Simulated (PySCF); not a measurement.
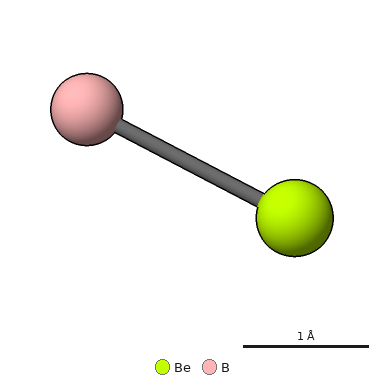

A diatomic species, drawn at its r2SCAN/aug-cc-pVDZ(-PP) (UKS) bond length. Charge 0, doublet. Singly occupied orbitals: π↑. Program: PySCF 2.14.0; Be aug-cc-pVDZ, B aug-cc-pVDZ; non-relativistic.

Give the equilibrium distance, the harmonic wavenumber and the dissociation energy to ground-configuration atoms with LDA/aug-cc-pVDZ(-PP) (UKS); r2SCAN/aug-cc-pVDZ(-PP) (UKS); revPBE/aug-cc-pVDZ(-PP) (UKS); wB97X/aug-cc-pVDZ(-PP) (UKS).

The species is BeB.

| level | r_e (Å) | ω_e (cm⁻¹) | D_e (eV) |
| --- | --- | --- | --- |
| LDA/aug-cc-pVDZ(-PP) (UKS) | 1.927 | 659 | 1.63 |
| r2SCAN/aug-cc-pVDZ(-PP) (UKS) | 1.911 | 697 | 1.51 |
| revPBE/aug-cc-pVDZ(-PP) (UKS) | 1.938 | 646 | 1.27 |
| wB97X/aug-cc-pVDZ(-PP) (UKS) | 1.916 | 677 | 0.96 |

The determinant isn't a pure spin state (⟨S²⟩ up to 1.44).
